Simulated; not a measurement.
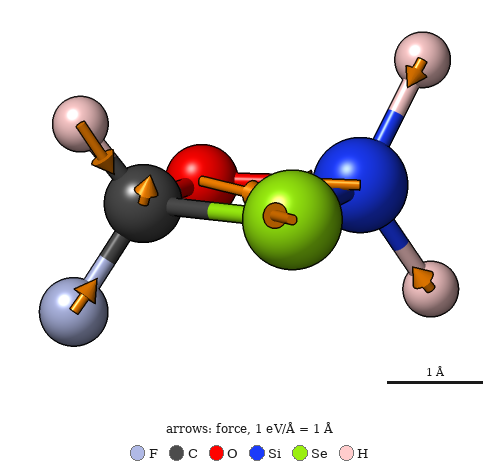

Starting geometry of CH3FOSeSi with the computed forces as orange arrows. The picture is a ball-and-stick view, seen at a tilt.

The start comes from PBE-D4/def2-SVP.

Computed with RKS PBE0-D4/def2-TZVP.

The input:
```yaml
crystal:
  periodic: [false, false, false]
  atoms:
    - {symbol: F, position_ang: [-1.479455, 1.637207, 0.347756]}
    - {symbol: C, position_ang: [-0.235708, 1.096884, 0.374227]}
    - {symbol: O, position_ang: [0.086284, 0.528417, -0.848468]}
    - {symbol: Si, position_ang: [0.314214, -1.125542, -0.438266]}
    - {symbol: Se, position_ang: [-0.143474, -0.481787, 1.701183]}
    - {symbol: H, position_ang: [0.485820, 1.883694, 0.685463]}
    - {symbol: H, position_ang: [-0.653575, -2.032932, -1.141961]}
    - {symbol: H, position_ang: [1.717994, -1.563041, -0.735834]}
basis:
  gaussian: {orbitals: def2-TZVP}
hamiltonian: {xc: pbe0, dispersion: d4}
relax: {f_tol: 0.005, max_steps: 150}
```

Run as
```bash
dft run in.yaml --threads 4 --pin off --events-out ev --progress --plain --max-ram 10444MiB
```

Is this structure relaxed? If not, where do the atoms go?

It isn't relaxed: the largest force vector, on O3, is 0.97 eV/Å. The final displacements follow the starting forces only in part (cosine between the two patterns 0.80). Over 4 accepted moves (5 points after the start) the energy falls by 5.65 kJ/mol. The largest force component goes from 0.76 to 0.0041 eV/Å. The line search rejected the trial step at point 4 of the run, counted from 0. The largest move after the best rigid fit is that of H7, 0.039 Å. Largest moves by element: H 0.039 Å, F 0.031 Å, Se 0.027 Å, C 0.024 Å, Si 0.023 Å, O 0.023 Å. Near-neighbour distances that change, for instance: C2–Se5 2.064 → 2.017 Å, O3–Si4 1.719 → 1.676 Å, Si4–Se5 2.281 → 2.258 Å, C2–H6 1.112 → 1.091 Å. The run took 29 s on 4 threads of Arm Neoverse V2, with other jobs on the host.
